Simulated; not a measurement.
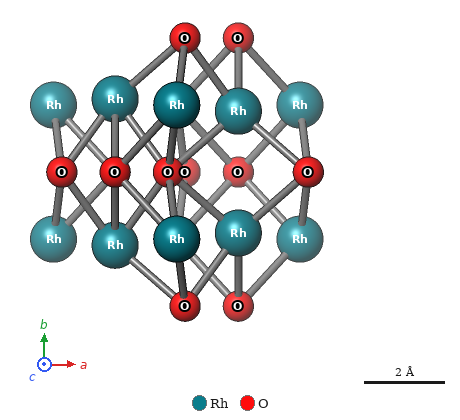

This is the input geometry for a relaxation of a crystal of Rh$_{2}$O$_{3}$ (built on the K2P3-69 type type). Style: ball-and-stick. Shown: the atoms within 4.2 Å of the atom that moves most (axes of the conventional cell (4 times the calculation's cell)), along the c axis. Lengths and directions refer to the drawn axes.

All numbers below come from an electronic-structure code, DFT, PBEsol, plane waves, PAW.

Input file:
```yaml
crystal:
  lattice:
    - [0.0, 3.35707199, 5.11775145]
    - [3.08626854, 0.0, 5.11775145]
    - [3.08626854, 3.35707199, 0.0]
  atoms:
    - { symbol: Rh, position: [0.75, 0.75, 0.75] }
    - { symbol: Rh, position: [0.25, 0.25, 0.25] }
    - { symbol: Rh, position: [0.27281933, 0.72718067, 0.27281933] }
    - { symbol: Rh, position: [0.72718067, 0.27281933, 0.72718067] }
    - { symbol: O, position: [0.14074456, 0.70845004, 0.85925544] }
    - { symbol: O, position: [0.29154996, 0.85925544, 0.70845004] }
    - { symbol: O, position: [0.85925544, 0.29154996, 0.14074456] }
    - { symbol: O, position: [0.70845004, 0.14074456, 0.29154996] }
    - { symbol: O, position: [0.84849642, 0.84849642, 0.15150358] }
    - { symbol: O, position: [0.15150358, 0.15150358, 0.84849642] }
kpoints:
  mp_grid: { grid: [6, 6, 6] }
hamiltonian:
  xc: pbesol
scf:
  occupations: { method: fermi_dirac, width: 0.03 }
relax:
  f_tol: 0.01
  cell: {}
  max_steps: 120
```

Run as
```bash
dft run input.yaml --threads 4 --pin off --max-ram 4608MiB --backend cpu --events-out ev --progress --plain --runs-dir out
```

What does the optimiser find from here?

Answer. The energy falls by 1841 meV per atom in 28 accepted moves (34 points after the start). The largest force component goes from 5.2 to 0.00023 eV/Å. Pressure: 22.84 GPa at the start and 0.00 GPa at the end. The line search rejected the trial step at point 10 of the run, counted from 0. The SCF was repeated 5 times at an unchanged geometry on a basis and grid sized afresh for the cell, which shifted the energy by 61.6 meV per atom at most. The largest moves relative to the cell, 1.20 Å, are those of O5, O6, O7 and O8. O8 goes along [3 0 −1]. Rh stays in place. Cell: a 6.173 → 8.354 Å (+35.3 %), b 6.714 → 5.319 Å (−20.8 %), c 10.236 → 10.341 Å (+1.0 %). Volume +8.3 %. Among the contacts that change: O5–O9 1.545 → 2.891 Å, Rh3–O5 2.394 → 3.485 Å, O5–O6 1.544 → 2.582 Å, Rh3–Rh4 3.663 → 2.910 Å. New near contacts form: Rh1–Rh2 (3.36 → 2.66 Å), Rh3–Rh4 (3.05 → 2.41 Å). Near contacts open: Rh3–O5 (2.39 → 3.48 Å), Rh3–O6 (2.39 → 3.48 Å), Rh3–O7 (2.39 → 3.48 Å), Rh3–O8 (2.39 → 3.48 Å). Among the angles between lasting bonds that change: Rh1–O5–Rh4 126.4° → 167.1°, Rh1–O5–Rh3 75.1° → 104.4°, Rh3–O5–Rh4 77.1° → 66.9°. The space group stays Fmmm (No. 69).

History of the run:

| step | E − E(0), meV/atom | largest force component, eV/Å | pressure, GPa | volume, Å³/atom | note |
| --- | --- | --- | --- | --- | --- |
| 0 | 0.00 | 5.2394 | 22.84 | 10.605 |  |
| 1 | -365.62 | 3.6199 | 11.28 | 10.465 |  |
| 2 | -782.97 | 2.3962 | 2.99 | 10.249 |  |
| 3 | -1096.88 | 1.2332 | 6.06 | 10.003 |  |
| 4 | -1256.76 | 1.6013 | 4.02 | 10.233 |  |
| 5 | -1373.52 | 1.6541 | 0.38 | 10.284 |  |
| 6 | -1476.79 | 1.8844 | 1.77 | 10.061 |  |
| 7 | -1604.45 | 1.0606 | 0.09 | 9.937 |  |
| 8 | -1670.29 | 0.9608 | 9.16 | 9.759 |  |
| 9 | -1696.37 | 1.9167 | 0.44 | 10.333 |  |
| 10 | -1671.88 | 1.2520 | -6.89 | 10.613 | rejected |
| 11 | -1716.90 | 0.5773 | 0.65 | 10.313 |  |
| 13 | -1720.99 | 0.2880 | -0.01 | 10.471 |  |
| 14 | -1723.69 | 0.7352 | 0.25 | 10.576 |  |
| 15 | -1725.54 | 0.0956 | 0.52 | 10.595 |  |
| 16 | -1725.63 | 0.0249 | 0.09 | 10.600 |  |
| 18 | -1725.63 | 0.0068 | -0.01 | 10.601 |  |
| 19 | -1787.27 | 0.0341 | 6.40 | 10.601 | same geometry, new basis |
| 20 | -1816.72 | 0.1029 | 3.88 | 10.913 |  |
| 21 | -1827.32 | 0.1353 | 0.53 | 11.217 |  |
| 23 | -1827.82 | 0.0538 | -0.25 | 11.293 |  |
| 24 | -1827.88 | 0.0138 | 0.00 | 11.283 |  |
| 25 | -1827.88 | 0.0018 | 0.01 | 11.283 |  |
| 26 | -1838.13 | 0.0119 | 1.22 | 11.283 | same geometry, new basis |
| 28 | -1839.30 | 0.0473 | -0.22 | 11.478 |  |
| 29 | -1839.39 | 0.0024 | 0.01 | 11.470 |  |
| 30 | -1840.63 | 0.0024 | 0.06 | 11.470 | same geometry, new basis |
| 31 | -1840.59 | 0.0020 | 0.02 | 11.484 |  |
| 33 | -1840.63 | 0.0002 | 0.00 | 11.488 |  |
| 34 | -1840.65 | 0.0002 | 0.00 | 11.488 | same geometry, new basis |

The structure at the end:

```xyz
10
Lattice="0.0000 2.6596 5.1704 4.1769 0.0000 5.1704 4.1769 2.6596 0.0000" Properties=species:S:1:pos:R:3 pbc="T T T"
Rh    6.2653    3.9894    7.7557
Rh    2.0884    1.3298    2.5852
Rh    4.1769    1.4552    5.1704
Rh    4.1769    3.8640    5.1704
O     5.4627    2.6596    3.8793
O     5.4627    2.6596    6.4616
O     2.8911    2.6596    6.4616
O     2.8911    2.6596    3.8793
O     4.1769    2.6596    9.0948
O     4.1769    2.6596    1.2461
```

After the run, drawn alike:

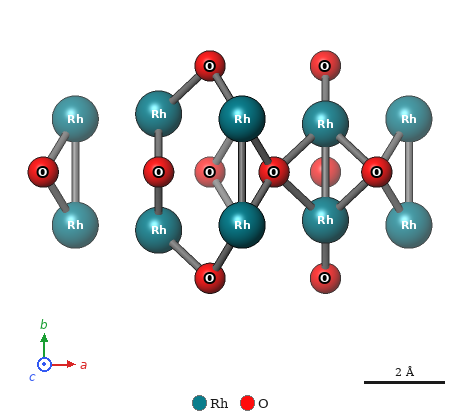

The PBEsol relaxation behind this (10 atoms in its input) needed 2.1 min (wall time) on 4 threads of Arm Neoverse V2, with a peak memory of 0.62 GiB. The host was shared, and the program was a development build.
